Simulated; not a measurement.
# Al2FeNi: a trial structure relaxed, part 2 of 3

Aim: relax Al2FeNi from this start, MAX phase (211) type (P6_3/mmc, No. 194), and see where it ends.

DFT PBE, scalar-relativistic, plane waves, PAW. Earlier steps stand in the parts before.

### 3 A loose first relaxation

input.yaml reads:

```yaml
crystal:
  lattice:
    - [2.8465585526, 0.0, 0.0]
    - [-1.4232792763, 2.4651920199, 0.0]
    - [0.0, 0.0, 12.7398424734]
  atoms:
    - { symbol: Al, position: [0.3333333333, 0.6666666667, 0.414] }
    - { symbol: Al, position: [0.6666666667, 0.3333333333, 0.914] }
    - { symbol: Al, position: [0.6666666667, 0.3333333333, 0.586] }
    - { symbol: Al, position: [0.3333333333, 0.6666666667, 0.086] }
    - { symbol: Fe, position: [0.3333333333, 0.6666666667, 0.75], spin: 2.51 }
    - { symbol: Fe, position: [0.6666666667, 0.3333333333, 0.25], spin: 2.51 }
    - { symbol: Ni, position: [0.0, 0.0, 0.5] }
    - { symbol: Ni, position: [0.0, 0.0, 0.0] }
basis:
  ecutwfc: 420
kpoints:
  mp_grid: { grid: [6, 6, 2] }
hamiltonian:
  xc: pbe
scf:
  occupations: { method: gaussian, width: 0.1 }
  lower_state_search: "off"
output:
  forces: true
  stress: true
  eigenvalues: true
  populations: true
magnetization:
  spin_polarized: true
relax:
  adjacent_minimum: "off"
  f_tol: 0.04
  max_steps: 70
  cell: { stress_tol: 0.4 }
```

On the command line:

```console
$ dft run input.yaml --threads 1 --pin off --max-ram 2560MiB --backend cpu --events-out ev --progress --plain --runs-dir out
```

Log:

```text
Warning: RAYON_NUM_THREADS=1 ignored (pool sized by the plan → 1); use --threads N
Engine: dft, aarch64-unknown-linux-gnu
Pseudopotentials: kind: paw
Pseudopotential: Al, paw, valence charge 3, recommended cutoff 420 eV (normal), Al.paw
Pseudopotential: Fe, paw, valence charge 16, recommended cutoff 420 eV (normal), Fe.paw
Pseudopotential: Ni, paw, valence charge 18, recommended cutoff 420 eV (normal), Ni.paw
Functional definition: PBE
  parameter kappa = 0.804
  parameter beta = 0.06672455060314922
  exchange = pbe_x(kappa = kappa, mu = beta*pi^2/3)
  correlation = pbe_c(beta = beta)
Crystal: 8 atoms, lattice volume = 89.399 Å³
Basis set: ecut = 420 eV, 1771 PW (Γ), exchange–correlation on 40×40×180 points (8 copies of the dense FFT grid, shifted against one another)
Bands: 52, of which v1, the nominal top of the filled ones, is band 40 counted from 1 (39 counted from 0)
Symmetry: 24 space group operations
Space group: P63/mmc (ITA 194), of the structure as read, at distance tolerance 4.5e-5 Å
Magnetic group: BNS 194.263 (UNI 1493), of the structure as read, at distance tolerance 4.5e-5 Å
k-points: 14 of 72
Non-local potential: Al, projectors of the file, l = 0: 2, l = 1: 2, l = 2: 1
Non-local potential: Fe, projectors of the file, l = 0: 3, l = 1: 2, l = 2: 3, l = 3: 1
Non-local potential: Ni, projectors of the file, l = 0: 3, l = 1: 2, l = 2: 3, l = 3: 1
PAW form: soft (Blöchl's): semilocal exchange-correlation on the pseudo side does not see the compensation charge
PAW one-centre angular grid: Al, 110 points (default); XC on 64 Gauss nodes
PAW one-centre angular grid: Fe, 590 points (default); XC on 64 Gauss nodes
PAW one-centre angular grid: Ni, 590 points (default); XC on 64 Gauss nodes
Initial density: superposition of atomic densities (chi_scale 0.1, normalization cell)
Starting moments: Σ|m| = 5.02 μB on 2 of 8 sites
Initial wavefunctions: pseudopotential atomic-orbital guess
Functional: x = pbe(κ = 0.804, μ = 0.2195149727645171), c = pbe(β = 0.06672455060314922)
SCF iter   1: F=—  HF=-22783.667456 eV  |F-HF|=—  |Δ(HF+E_count)|=         —  Δρ=9.76e-2 (↑7.32e-2 ↓9.76e-2)  dr2=4.86e1  dr2_m=5.87e-1  M=5.754 μB ∫|m|=5.960 μB  β_m=1.00  ethr=3.10e-3  ⟨swp⟩=8.8  Hψ=6480  notcnv=0  defer=6
preconditioner: auto → Kerker (q_TF=auto, 2.678 Å⁻¹)  [metal: Δε(μ)=0.054 eV  Ē_g=8.547 eV  σ=0.100 eV  W_gap=0.29  n_scr=28 (ndim 8)  ℏωp=27.2 eV  f_vac=0.000  D(μ)=6.43/eV (n_scr^D=80)]
spin=Collinear: Kerker preconditioning applied to the charge; magnetization (m = ρ↑ − ρ↓) channel mixes plain (no charge-response kernel on spin).
SCF iter   2: F=—  HF=-22781.043827 eV  |F-HF|=—  |Δ(HF+E_count)|=    2.62e0  Δρ=6.23e-2 (↑3.15e-2 ↓6.23e-2)  dr2=6.24e0  dr2_m=4.27e-1  M=4.386 μB ∫|m|=5.013 μB  β_m=0.30  ethr=3.10e-3  ⟨swp⟩=3.2  Hψ=3116  notcnv=0  defer=118
SCF iter   3: F=—  HF=-22780.315444 eV  |F-HF|=—  |Δ(HF+E_count)|=   7.28e-1  Δρ=2.99e-2 (↑2.99e-2 ↓2.49e-2)  dr2=8.18e0  dr2_m=3.20e-2  M=4.884 μB ∫|m|=5.473 μB  β_m=0.30  ethr=3.10e-3  ⟨swp⟩=3.3  Hψ=2717  notcnv=0  defer=115
SCF iter   4: F=—  HF=-22779.281948 eV  |F-HF|=—  |Δ(HF+E_count)|=    1.03e0  Δρ=1.44e-2 (↑1.39e-2 ↓1.44e-2)  dr2=6.54e-1  dr2_m=9.93e-2  M=4.476 μB ∫|m|=5.237 μB  β_m=0.30  ethr=3.10e-3  ⟨swp⟩=2.4  Hψ=1960  notcnv=0  defer=115
SCF iter   5: F=—  HF=-22779.138149 eV  |F-HF|=—  |Δ(HF+E_count)|=   1.44e-1  Δρ=1.35e-2 (↑1.00e-2 ↓1.35e-2)  dr2=1.22e-1  dr2_m=8.60e-2  M=4.417 μB ∫|m|=5.136 μB  β_m=0.30  ethr=8.18e-4  ⟨swp⟩=3.1  Hψ=2522  notcnv=0  defer=110
SCF iter   6: F=—  HF=-22779.191764 eV  |F-HF|=—  |Δ(HF+E_count)|=   5.36e-2  Δρ=1.10e-2 (↑7.07e-3 ↓1.10e-2)  dr2=1.34e-1  dr2_m=4.71e-2  M=4.404 μB ∫|m|=5.120 μB  β_m=0.30  ethr=1.53e-4  ⟨swp⟩=2.6  Hψ=1949  notcnv=0  defer=113
SCF iter   7: F=—  HF=-22779.186239 eV  |F-HF|=—  |Δ(HF+E_count)|=   5.52e-3  Δρ=6.72e-3 (↑6.72e-3 ↓4.75e-3)  dr2=2.70e-2  dr2_m=2.04e-2  M=4.374 μB ∫|m|=5.164 μB  β_m=1.00  ethr=1.53e-4  ⟨swp⟩=2.2  Hψ=2092  notcnv=0  defer=113
SCF iter   8: F=—  HF=-22779.206501 eV  |F-HF|=—  |Δ(HF+E_count)|=   2.03e-2  Δρ=2.26e-3 (↑2.26e-3 ↓1.09e-3)  dr2=8.27e-3  dr2_m=7.42e-4  M=4.330 μB ∫|m|=5.141 μB  β_m=0.30  ethr=3.37e-5  ⟨swp⟩=2.1  Hψ=2252  notcnv=0  defer=111
SCF iter   9: F=—  HF=-22779.209856 eV  |F-HF|=—  |Δ(HF+E_count)|=   3.35e-3  Δρ=1.58e-3 (↑1.58e-3 ↓9.76e-4)  dr2=2.09e-3  dr2_m=8.19e-4  M=4.328 μB ∫|m|=5.127 μB  β_m=0.30  ethr=1.03e-5  ⟨swp⟩=2.0  Hψ=1845  notcnv=0  defer=111
Mixer restart at iter 9: flushing history
spin-set hold released at iteration 9 (site moments contracting): the magnetisation degrees of freedom join the quasi-Newton model from the next iteration; the mixer history was flushed
SCF iter  10: F=—  HF=-22779.210509 eV  |F-HF|=—  |Δ(HF+E_count)|=   6.53e-4  Δρ=1.24e-3 (↑9.18e-4 ↓1.24e-3)  dr2=3.38e-4  dr2_m=8.60e-4  M=4.321 μB ∫|m|=5.115 μB  β_m=0.65  ethr=2.61e-6  ⟨swp⟩=1.5  Hψ=1395  notcnv=0  defer=111
SCF iter  11: F=—  HF=-22779.211876 eV  |F-HF|=—  |Δ(HF+E_count)|=   1.37e-3  Δρ=1.85e-3 (↑1.85e-3 ↓7.78e-4)  dr2=4.68e-3  dr2_m=5.46e-4  M=4.300 μB ∫|m|=5.103 μB  β_m=0.72  ethr=4.23e-7  ⟨swp⟩=2.3  Hψ=2505  notcnv=0  defer=111
SCF iter  12: F=—  HF=-22779.211932 eV  |F-HF|=—  |Δ(HF+E_count)|=   5.64e-5  Δρ=1.02e-3 (↑3.23e-4 ↓1.02e-3)  dr2=1.31e-3  dr2_m=1.85e-4  M=4.284 μB ∫|m|=5.072 μB  β_m=0.86  ethr=4.23e-7  ⟨swp⟩=2.3  Hψ=2477  notcnv=0  defer=111
SCF iter  13: F=—  HF=-22779.211912 eV  |F-HF|=—  |Δ(HF+E_count)|=   1.97e-5  Δρ=4.45e-4 (↑4.45e-4 ↓3.71e-4)  dr2=2.84e-4  dr2_m=2.25e-5  M=4.276 μB ∫|m|=5.065 μB  β_m=0.66  ethr=4.23e-7  ⟨swp⟩=2.1  Hψ=2115  notcnv=0  defer=111
SCF iter  14: F=—  HF=-22779.211856 eV  |F-HF|=—  |Δ(HF+E_count)|=   5.67e-5  Δρ=1.51e-4 (↑1.51e-4 ↓1.05e-4)  dr2=2.54e-5  dr2_m=4.09e-6  M=4.274 μB ∫|m|=5.063 μB  β_m=0.72  ethr=3.55e-7  ⟨swp⟩=2.0  Hψ=2057  notcnv=0  defer=111
SCF iter  15: F=—  HF=-22779.211908 eV  |F-HF|=—  |Δ(HF+E_count)|=   5.26e-5  Δρ=8.35e-5 (↑8.35e-5 ↓7.02e-5)  dr2=1.25e-5  dr2_m=4.58e-7  M=4.272 μB ∫|m|=5.060 μB  β_m=0.86  ethr=3.17e-8  ⟨swp⟩=1.4  Hψ=1429  notcnv=0  defer=111
SCF iter  16: F=—  HF=-22779.211908 eV  |F-HF|=—  |Δ(HF+E_count)|=   6.54e-7  Δρ=1.90e-5 (↑9.18e-6 ↓1.90e-5)  dr2=7.90e-7  dr2_m=3.54e-8  M=4.271 μB ∫|m|=5.059 μB  β_m=0.88  ethr=1.56e-8  ⟨swp⟩=2.0  Hψ=1792  notcnv=0  defer=111
SCF iter  17: F=—  HF=-22779.211908 eV  |F-HF|=—  |Δ(HF+E_count)|=   9.34e-9  Δρ=9.28e-6 (↑6.26e-6 ↓9.28e-6)  dr2=2.37e-7  dr2_m=3.12e-9  M=4.271 μB ∫|m|=5.059 μB  β_m=0.89  ethr=9.88e-10  ⟨swp⟩=1.7  Hψ=1477  notcnv=0  defer=111
SCF iter  18: F=-22779.211908 eV  HF=-22779.211908 eV  |F-HF|=1.69e-8  |Δ(HF+E_count)|=   1.39e-8  Δρ=2.48e-6 (↑1.45e-6 ↓2.48e-6)  dr2=1.65e-8  dr2_m=3.28e-10  M=4.271 μB ∫|m|=5.059 μB  ethr=1.25e-10  ⟨swp⟩=12.2  Hψ=5869  notcnv=0
SCF 1 converged in 18 iterations: F = -22779.211908 eV  dr2 = 1.65e-8
relax step   1: F+E_penalty+E_count = -22779.21190753 eV  Δ(F+E_penalty+E_count) = +0.000e0 eV  max|allowed force component| = 9.838e0 eV/Å  Δτ_max = 0.0000 Å  P = +77.106 GPa  Ω = 89.399 Å³  (18 SCF iters, dr2 threshold 1.00e-7 eV, accepted)
[... from here on, the SCF cycles and remarks between the steps are left out ...]
relax step   2: F+E_penalty+E_count = -22787.18231465 eV  Δ(F+E_penalty+E_count) = -7.970e0 eV  max|allowed force component| = 4.293e0 eV/Å  Δτ_max = 0.1524 Å  P = +23.824 GPa  Ω = 102.261 Å³  energy of the carried Pulay correction = -7.325e-3 eV  (15 SCF iters, dr2 threshold 8.00e-7 eV, accepted)
relax step   3: F+E_penalty+E_count = -22789.77533366 eV  Δ(F+E_penalty+E_count) = -2.593e0 eV  max|allowed force component| = 2.368e0 eV/Å  Δτ_max = 0.1355 Å  P = +6.630 GPa  Ω = 106.137 Å³  energy of the carried Pulay correction = -9.345e-3 eV  (13 SCF iters, dr2 threshold 8.00e-7 eV, accepted)
relax step   4: F+E_penalty+E_count = -22791.41554894 eV  Δ(F+E_penalty+E_count) = -1.640e0 eV  max|allowed force component| = 7.409e-1 eV/Å  Δτ_max = 0.1347 Å  P = -1.433 GPa  Ω = 105.869 Å³  energy of the carried Pulay correction = -9.208e-3 eV  (14 SCF iters, dr2 threshold 8.00e-7 eV, accepted)
relax step   5: F+E_penalty+E_count = -22792.06698505 eV  Δ(F+E_penalty+E_count) = -6.514e-1 eV  max|allowed force component| = 4.705e-1 eV/Å  Δτ_max = 0.0768 Å  P = -2.588 GPa  Ω = 103.740 Å³  energy of the carried Pulay correction = -8.105e-3 eV  (14 SCF iters, dr2 threshold 8.00e-7 eV, accepted)
relax step   6: F+E_penalty+E_count = -22792.30073835 eV  Δ(F+E_penalty+E_count) = -2.338e-1 eV  max|allowed force component| = 1.754e-1 eV/Å  Δτ_max = 0.0549 Å  P = -4.802 GPa  Ω = 102.870 Å³  energy of the carried Pulay correction = -7.648e-3 eV  (14 SCF iters, dr2 threshold 8.00e-7 eV, accepted)
relax step   7: F+E_penalty+E_count = -22792.34905121 eV  Δ(F+E_penalty+E_count) = -4.831e-2 eV  max|allowed force component| = 9.322e-2 eV/Å  Δτ_max = 0.0106 Å  P = +1.454 GPa  Ω = 99.302 Å³  energy of the carried Pulay correction = -5.728e-3 eV  (12 SCF iters, dr2 threshold 8.00e-7 eV, accepted)
relax step   8: F+E_penalty+E_count = -22792.35575204 eV  Δ(F+E_penalty+E_count) = -6.701e-3 eV  max|allowed force component| = 2.399e-2 eV/Å  Δτ_max = 0.0043 Å  P = +0.068 GPa  Ω = 99.900 Å³  energy of the carried Pulay correction = -6.054e-3 eV  (9 SCF iters, dr2 threshold 8.00e-7 eV, accepted)
relax step   9: F+E_penalty+E_count = -22792.62484690 eV  Δ(F+E_penalty+E_count) = -2.691e-1 eV  max|allowed force component| = 3.545e-2 eV/Å  Δτ_max = 0.0000 Å  P = +3.445 GPa  Ω = 99.900 Å³  stress off target by 9.40e0 GPa  SCF on the basis re-selected at this cell (its energy is not comparable with the rows above)  (13 SCF iters)
relax step  10: F+E_penalty+E_count = -22792.70426284 eV  Δ(F+E_penalty+E_count) = -7.942e-2 eV  max|allowed force component| = 2.302e-2 eV/Å  Δτ_max = 0.0003 Å  P = +0.578 GPa  Ω = 101.521 Å³  energy of the carried Pulay correction = -7.239e-4 eV  (9 SCF iters, dr2 threshold 8.00e-7 eV, accepted)
relax step  11: F+E_penalty+E_count = -22792.71158145 eV  Δ(F+E_penalty+E_count) = -7.319e-3 eV  max|allowed force component| = 1.574e-3 eV/Å  Δτ_max = 0.0019 Å  P = -0.323 GPa  Ω = 101.991 Å³  energy of the carried Pulay correction = -9.477e-4 eV  (8 SCF iters, dr2 threshold 8.00e-7 eV, accepted)
relax step  12: F+E_penalty+E_count = -22792.71230442 eV  Δ(F+E_penalty+E_count) = -7.230e-4 eV  max|allowed force component| = 2.519e-3 eV/Å  Δτ_max = 0.0000 Å  P = -0.002 GPa  Ω = 101.786 Å³  energy of the carried Pulay correction = -8.396e-4 eV  (8 SCF iters, dr2 threshold 8.00e-7 eV, accepted)
relax step  13: F+E_penalty+E_count = -22792.71346560 eV  Δ(F+E_penalty+E_count) = -1.161e-3 eV  max|allowed force component| = 2.132e-3 eV/Å  Δτ_max = 0.0000 Å  P = -0.000 GPa  Ω = 101.786 Å³  stress off target by 3.95e-2 GPa  SCF on the basis re-selected at this cell (its energy is not comparable with the rows above)  (8 SCF iters)
basis re-selected at this cell: Δ(F+E_penalty+E_count) = -1.161e-3 eV, ΔP = +0.001 GPa vs the last step (what re-selecting the basis moved, of the pressure what is left beyond the Pulay correction that the steps carried, after the strain that the cell walked since its last selection, with what the two solves' SCF thresholds leave and, on support functions, any second-order correction that the steps lacked; it is no measure of the basis error at this ecutwfc). This SCF's stress stands 3.95e-2 GPa from its target on what of the cell is left free (relax.cell.stress_tol is 4.00e-1 GPa) and its largest allowed force component is 2.13e-3 eV/Å (relax.f_tol is 4.00e-2 eV/Å): within both
SCF converged after 8 iterations
Magnetization: 3.5587 μB (41.7793 up, 38.2207 down)
Absolute magnetization: 4.6784 μB (∫|ρ↑−ρ↓|, with the PAW one-centre terms)
Spin contamination: 0.3471 ħ² per cell (⟨S²⟩ above its minimum at these occupations)
Per-site moments (μB) at R_I (Å): [(-0.029787661159211505, 1.0344119339221687), (-0.029787661159210922, 1.0344119339221676), (-0.029787661159211748, 1.0344119339221682), (-0.029787661159211328, 1.034411933922168), (2.023183608899344, 1.0638327242989023), (2.0231836088993433, 1.0638327242989025), (-0.11165883551320602, 1.0344119339221682), (-0.1116588355132059, 1.0344119339221676)]
Free energy (F): -22792.713466 eV
Harris-Foulkes:  -22792.713466 eV  (|F-HF|=4.87e-10)
Internal energy: -22792.701651 eV  (E = F + TS)
E sigma→0 (E₀):  -22792.707558 eV
Entropy (-TS):   -0.011815 eV (-1.477 meV/atom)
Fermi energy:    13.167856 eV
--- Per-component energies (eV) ---
  E_band       = -1243.751025
  E_kinetic    = 1369.527407
  E_local      = -15597.406562  (includes V_loc(G=0)·N_el)
  E_nonlocal   = 1754.695939
  E_hartree    = 6773.942871
  E_xc         = -567.605412
  E_vxc        = -642.336522  (∫ρ·V_xc dr)
  E_paw        = -7868.953631  (= ΣΔE_a)
  E_vpaw       = -1676.127145  (= ΣTr[D̂ρ^β])
  E_aug_tail   = 0.002837  (compensation charges beyond the density's cutoff)
  E_ewald      = -8656.905100
  E_smearing   = -0.011815  (= −TS)
  E_closure    = -0.000000  (closes the sum)
  Σ components = -22792.713466   (vs F -22792.713466, Δ=0.00e0)
--- Forces (eV/Å), atoms counted from 1 ---
  atom   1  Al     0.00000000     0.00000000    -0.00213205
  atom   2  Al     0.00000000     0.00000000    -0.00213205
  atom   3  Al     0.00000000     0.00000000     0.00213205
  atom   4  Al     0.00000000     0.00000000     0.00213205
  atom   5  Fe     0.00000000    -0.00000000     0.00000000
  atom   6  Fe     0.00000000     0.00000000     0.00000000
  atom   7  Ni     0.00000000     0.00000000     0.00000000
  atom   8  Ni     0.00000000     0.00000000     0.00000000
  max |Σ_I F_I| component: 9.25e-18 eV/Å
--- Stress (GPa, compression-positive) ---
       -0.019912       0.000000       0.000000
        0.000000      -0.019912       0.000000
        0.000000       0.000000       0.039453
  P = ⅓ Tr σ = -0.0001 GPa (-0.001 kbar)
--- Band table (eV; the first three rows and the last of 28) ---
  k-point 0 ↑: bands = ["-89.8603", "-89.8603", "-74.8475", "-74.8475", "-50.4452", "-50.4452", "-50.1445", "-50.1445", "-50.1445", "-50.1445", "-40.8488", "-40.8488", "-40.8464", "-40.8464", "-40.8464", "-40.8464", "2.3705", "2.8300", "3.0162", "3.9217", "5.9231", "7.7396", "7.7553", "9.3855", "10.6798", "10.6832", "10.8158", "11.0662", "11.0662", "11.0662", "11.0662", "11.0908", "11.5197", "11.5197", "11.5199", "11.5199", "11.7006", "11.7006", "11.7022", "11.7022", "11.9720", "11.9720", "11.9739", "11.9739", "15.5477", "18.2873", "18.4236", "21.9653", "25.8010", "26.5618", "26.5618", "26.8592"]
[... 3 lines left out ...]
--- Relaxed structure (11 steps of the walk, 11 accepted, 2 SCFs on fresh bases) ---
  F+E_penalty+E_count = -22792.71346560 eV   max|allowed force component| = 2.132e-3 eV/Å   (the final SCF, on the basis selected at the relaxed cell)
  cell:  # Å, volume = 101.7864 Å³
    - [2.705671031835041, 0.0, 0.0]
    - [-1.3528355159175205, 2.3431798478528, 0.0]
    - [0.0, 0.0, 16.05494994962594]
  atoms:
    - { symbol: Al, position: [0.3333333333333333, 0.6666666666666666, 0.3778149756318473] }
    - { symbol: Al, position: [0.6666666666666666, 0.3333333333333333, 0.8778149756318475] }
    - { symbol: Al, position: [0.6666666666666666, 0.3333333333333333, 0.6221850243681526] }
    - { symbol: Al, position: [0.3333333333333333, 0.6666666666666666, 0.1221850243681526] }
    - { symbol: Fe, position: [0.3333333333333333, 0.6666666666666666, 0.7499999999999999] }
    - { symbol: Fe, position: [0.6666666666666666, 0.3333333333333333, 0.25] }
    - { symbol: Ni, position: [-4.322434240948357e-34, 6.9376580012691015e-34, 0.5] }
    - { symbol: Ni, position: [-1.1249095735402137e-33, -8.719883341184566e-34, 2.723304435826113e-19] }
--- Löwdin populations: 8 sites ---
  site symbol       q [e]    m [muB]
     0     Al      3.2805    -0.0810
     1     Al      3.2805    -0.0810
     2     Al      3.2805    -0.0810
     3     Al      3.2805    -0.0810
     4     Fe     15.5475     2.0697
     5     Fe     15.5475     2.0697
     6     Ni     17.5304    -0.1053
     7     Ni     17.5304    -0.1053
  spilling = 0.009030 (of n_electrons = 80.000000)
```

Run time: 2.3 min. Hardware: 1 thread of Arm Neoverse V2, shared host; peak memory 0.48 GiB.

Relaxation path:

| step | energy from step 1 (eV/cell) | largest force component (eV/Å) | pressure (GPa) | volume (Å³) |
| --- | --- | --- | --- | --- |
| 1 | 0.0000 | 9.8379 | 77.11 | 89.40 |
| 2 | -7.9704 | 4.2927 | 23.82 | 102.26 |
| 3 | -10.5634 | 2.3676 | 6.63 | 106.14 |
| 4 | -12.2036 | 0.7409 | -1.43 | 105.87 |
| 5 | -12.8551 | 0.4705 | -2.59 | 103.74 |
| 6 | -13.0888 | 0.1754 | -4.80 | 102.87 |
| 7 | -13.1371 | 0.0932 | 1.45 | 99.30 |
| 8 | -13.1438 | 0.0240 | 0.07 | 99.90 |
| 9 | -13.4129 | 0.0354 | 3.44 | 99.90 |
| 10 | -13.4924 | 0.0230 | 0.58 | 101.52 |
| 11 | -13.4997 | 0.0016 | -0.32 | 101.99 |
| 12 | -13.5004 | 0.0025 | 0.00 | 101.79 |
| 13 | -13.5016 | 0.0021 | 0.00 | 101.79 |

Step 1 is the start. Steps 9, 13 each repeat the geometry before them on a plane-wave basis chosen anew, so the energy can jump there without any move.

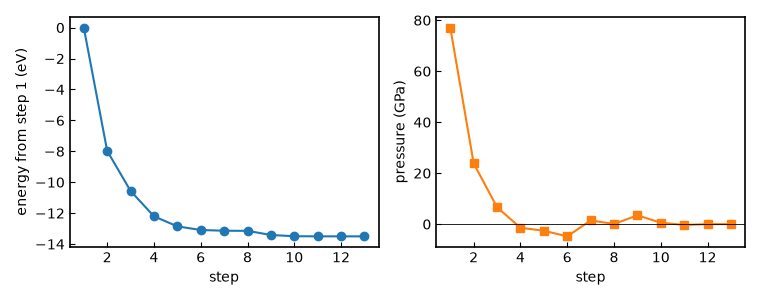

Energy and pressure along the relaxation.

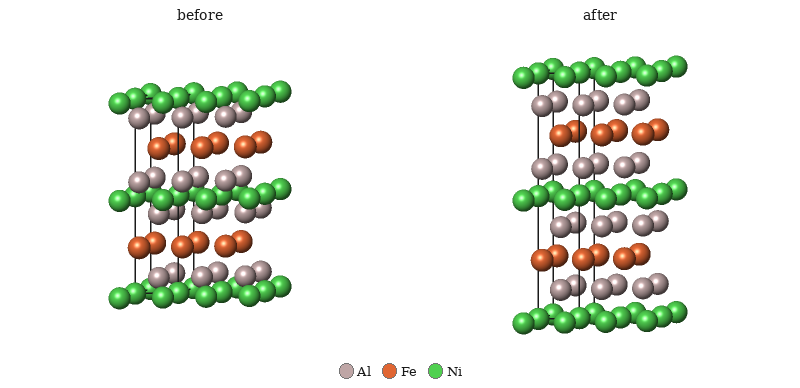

The structure before (left) and after (right) the relaxation, drawn at the same scale.

|  | before | after | change |
| --- | --- | --- | --- |
| a (Å) | 2.847 | 2.706 | -4.9 % |
| b (Å) | 2.847 | 2.706 | -4.9 % |
| c (Å) | 12.740 | 16.055 | +26.0 % |
| volume (Å³/atom) | 11.17 | 12.72 | +13.9 % |
| shortest distance (Å) | 1.975 | 2.508 | +27.0 % |
| space group (0.01 Å) | P6_3/mmc | P6_3/mmc | same |

Forces and stress were held to the start's 24 operations: a distortion of lower symmetry was not tested.

Per atom:

```tsv
atom	moment in the atom's sphere (μB)	Löwdin electrons
Al1	-0.03	3.28
Al2	-0.03	3.28
Al3	-0.03	3.28
Al4	-0.03	3.28
Fe5	2.02	15.55
Fe6	2.02	15.55
Ni7	-0.11	17.53
Ni8	-0.11	17.53
```

The Löwdin counts miss 0.72 of the 80 electrons, which the atomic orbitals do not span, so they are no charges.

(Continued in part 3 of 3.)
